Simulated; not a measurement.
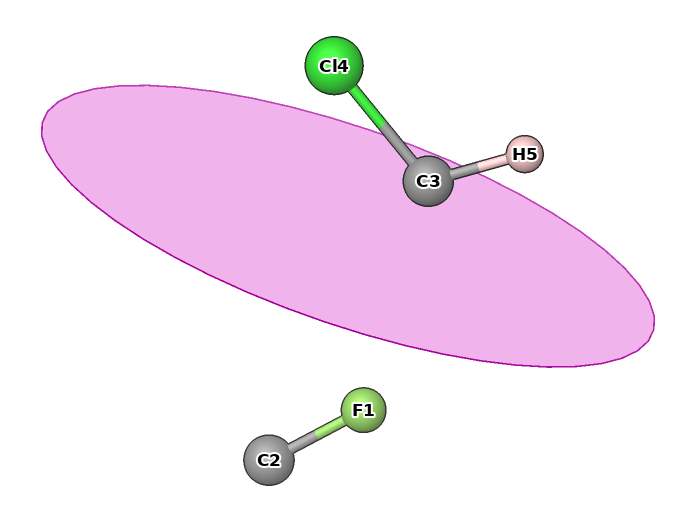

A disc through the centre of mass is drawn in. Atoms fade into the background with distance from the viewer. State: charge +1, singlet. Computed geometry: PBE-D4/def2-SVP optimisation. No frequency run is at hand to confirm it as a minimum.

**Is the plane of the disc a mirror plane of the structure?**

No. The point group is Cs, with 1 mirror plane, and this plane isn't one of its mirror planes.

Cost: the calculation behind this (5 atoms in its input) took 22 s of wall time on 2 threads of Intel Xeon Platinum 8259CL. The host was shared with other jobs. The program was a development build.
